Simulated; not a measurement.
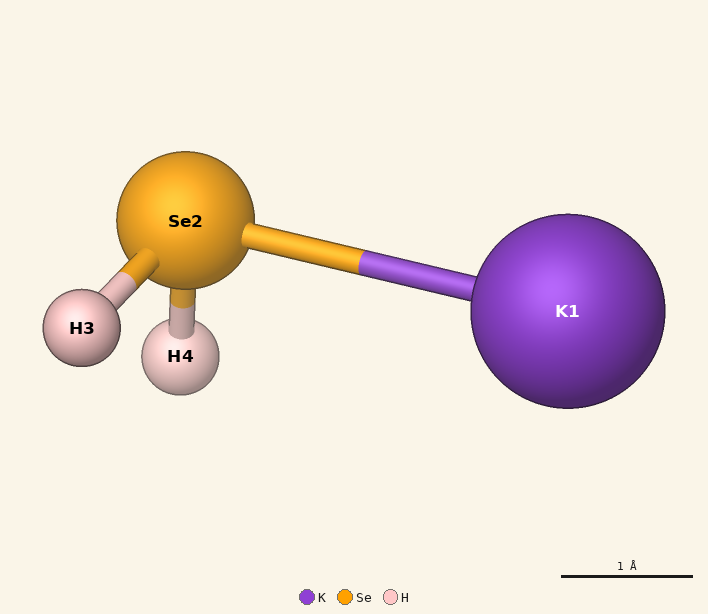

Simulated data, not a measurement (program: the program).

Orthographic view. Depth is shown by fading: the farther an atom, the more it takes the colour of the background. Charge +1, singlet. Geometry: a pair of rigid molecules at a changed separation.

Write a Z-matrix (Å, degrees) in the order of the atom numbers, with these reference atoms: 2 to 1; 3 to 2, 1; 4 to 2, 3, 1.

```
K  
Se   1   3.246
H    2   1.469   1    97.8
H    2   1.469   3    91.6   1    98.1
```

Timing: the PBE-D4/def2-TZVPPD run behind this (4 atoms in its input) needed 1.6 s of wall time on 2 threads of Arm Neoverse V1. The host was shared, so the time is rough. The program was a development build.
